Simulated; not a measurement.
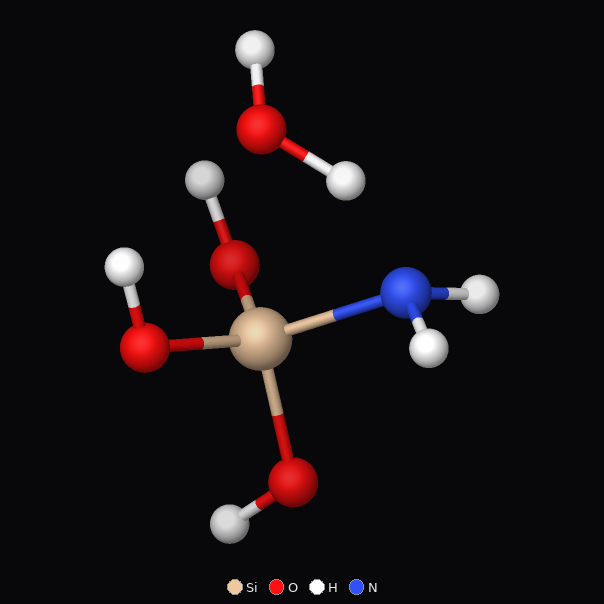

Starting geometry of the run.

The calculation was set up as follows.

```yaml
crystal:
  periodic: [false, false, false]
  atoms:
    - {symbol: Si, position_ang: [-0.004797, -0.668847, 0.039395]}
    - {symbol: O, position_ang: [0.016368, 1.655903, 0.729872]}
    - {symbol: O, position_ang: [0.177692, -2.074284, -0.750131]}
    - {symbol: O, position_ang: [-1.611398, -0.591493, 0.368623]}
    - {symbol: O, position_ang: [1.036383, -0.699040, 1.297778]}
    - {symbol: H, position_ang: [0.225894, 1.437152, -0.274807]}
    - {symbol: N, position_ang: [0.493915, 0.499737, -1.227639]}
    - {symbol: H, position_ang: [-0.717505, 2.211759, 0.979356]}
    - {symbol: H, position_ang: [-0.112213, -2.852256, -0.276836]}
    - {symbol: H, position_ang: [-1.907536, 0.129500, 0.922777]}
    - {symbol: H, position_ang: [1.058455, 0.136388, 1.777634]}
    - {symbol: H, position_ang: [-0.104269, 0.465966, -2.046579]}
    - {symbol: H, position_ang: [1.449011, 0.349516, -1.539244]}
basis:
  gaussian: {orbitals: def2-TZVP}
hamiltonian: {xc: pbe0, dispersion: d4}
relax: {f_tol: 0.005, max_steps: 200}
```

It was started with:

```sh
dft run in.yaml --threads 8 --pin off --events-out ev --progress --plain --max-ram 19148MiB
```

What the program printed (its end):

```
mean field -17666.52010141 eV, -649.2326389293 hartree, gradient 1.8e-5 eV, S^2 0.000000; 1 other end points of the search recorded, 0 dependent functions left out
the calculation of the forces begins
reference -17666.52013072 eV, -649.2326400065 hartree; 30, 30 occupied and 204, 204 virtual orbitals, 1335 factors
Total energy: -17666.75532606 eV, -649.2412832757 hartree
Atom 0 at     0.021826    -0.896491    -0.115364 Å, force     0.003396     0.003157     0.000578 eV/Å
Atom 1 at    -0.304124     1.918133     0.989389 Å, force     0.000296     0.003134    -0.000841 eV/Å
Atom 2 at     0.207840    -2.380650    -0.754807 Å, force     0.000076    -0.002992     0.002380 eV/Å
Atom 3 at    -1.549756    -0.687620     0.276786 Å, force    -0.001645     0.001644    -0.000457 eV/Å
Atom 4 at     1.034848    -0.743010     1.156764 Å, force    -0.000977    -0.003799    -0.000111 eV/Å
Atom 5 at     0.004777     1.727599     0.080937 Å, force     0.001012    -0.001051     0.000491 eV/Å
Atom 6 at     0.439490     0.331329    -1.261341 Å, force     0.003031    -0.001267     0.001122 eV/Å
Atom 7 at    -0.321618     2.871025     1.092048 Å, force    -0.000621    -0.001832     0.000750 eV/Å
Atom 8 at     0.001322    -3.129202    -0.193197 Å, force     0.000548     0.002718    -0.002322 eV/Å
Atom 9 at    -1.722771     0.148667     0.722769 Å, force    -0.000183    -0.001383     0.000373 eV/Å
Atom 10 at     0.927120     0.087586     1.632483 Å, force    -0.000509     0.001926    -0.001200 eV/Å
Atom 11 at    -0.148287     0.391775    -2.081398 Å, force    -0.001509    -0.000566    -0.001051 eV/Å
Atom 12 at     1.409334     0.360859    -1.544869 Å, force    -0.002916     0.000312     0.000289 eV/Å
Dipole moment:     0.063888     0.577126    -0.149278 e Å
```

The PBE0-D4/def2-TZVP run behind this (13 atoms in its input) took 55 s of wall time on 8 threads of Intel Xeon at 2.7 GHz. The host was shared with other jobs. The program was a development build.
